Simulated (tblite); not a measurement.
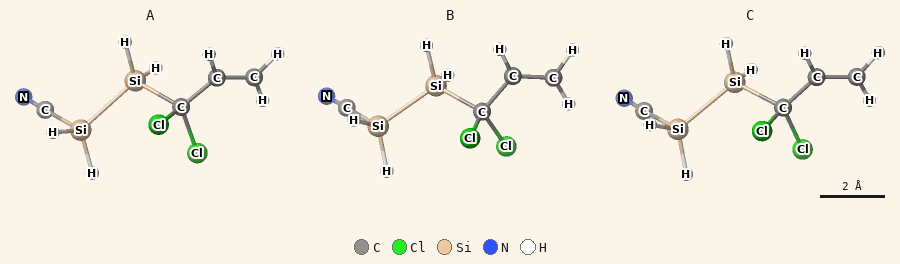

3 geometries from one relaxation of C₄H₇Cl₂NSi₂, in shuffled order. Style: ball-and-stick. Shown at a tilt.

These are results of tblite 0.8.0, GFN2-xTB geometry optimisation, gas phase, not measurements. 

**Put them in the order of the run, from the start to the converged end.**

B, C, A. They are steps 0, 36, 107, at +46.5 kJ/mol, +2.03 kJ/mol relative to the last. Over 107 geometry steps the energy falls by 46.5 kJ/mol. A Cl atom moves most after the best rigid fit: 0.60 Å. Largest moves by element: Cl 0.60 Å, H 0.47 Å, C 0.21 Å, Si 0.17 Å, N 0.11 Å. Some distances before and after: C–Si 1.846 → 1.942 Å, Si–Si 2.223 → 2.319 Å, C–C 1.513 → 1.476 Å, C–Cl 1.767 → 1.804 Å. Among the angles between lasting bonds that change: Si–Si–H 106.8° → 117.4°, Cl–C–Si 114.6° → 106.9°, C–C–Si 105.7° → 113.3°. Among other motions, groups turn about C–C by about 25°.

Run time: the GFN2-xTB geometry optimisation behind this (16 atoms in its input) took 0.91 s on one thread of AMD EPYC 9R45, with a peak memory of 0.18 GiB. The host was shared, so the time is rough.
